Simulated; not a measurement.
```xyz
12
charge 0, multiplicity 1
Al    0.2129   -0.0866    1.5777
C     1.7393    1.3841   -1.0100
N    -1.0182   -0.8514    0.8645
C    -2.0798   -1.5054    0.2129
H     0.8459    0.7546   -1.0283
H     1.3649    0.6118    2.3592
H     2.5858    0.8228   -0.6131
H     1.5635    2.2672   -0.3949
H     1.9665    1.6988   -2.0285
H    -2.7424   -0.8019   -0.3115
H    -2.7123   -2.0703    0.9126
H    -1.7260   -2.2238   -0.5405
```

What structure does this define?

The species is C2H8AlN. Judged by distances it falls into 2 fragments: CH4AlN, CH4. This geometry has Cs symmetry. Coordination: 1 Al linear; 2 C tetrahedral; 1 N linear.

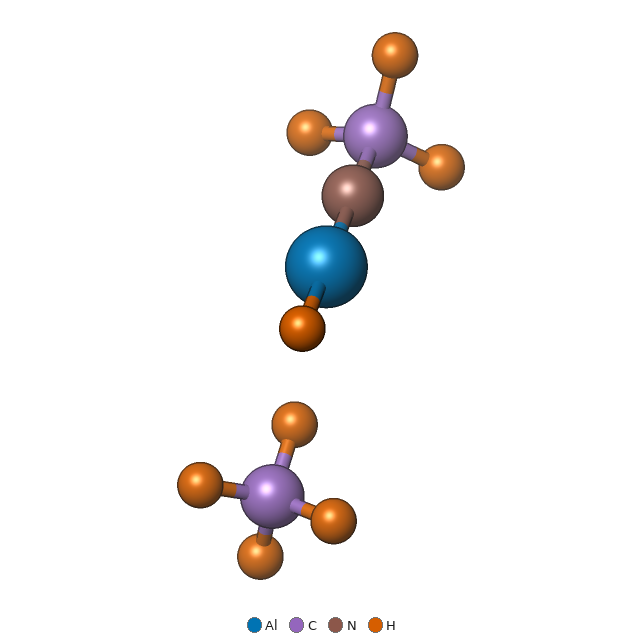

(Drawn from a calculation with the program.)

Timing: the r2SCAN0-D4/def2-TZVPP run behind this (12 atoms in its input) took 2.9 s on 4 threads (processor not recorded). The program was a development build.
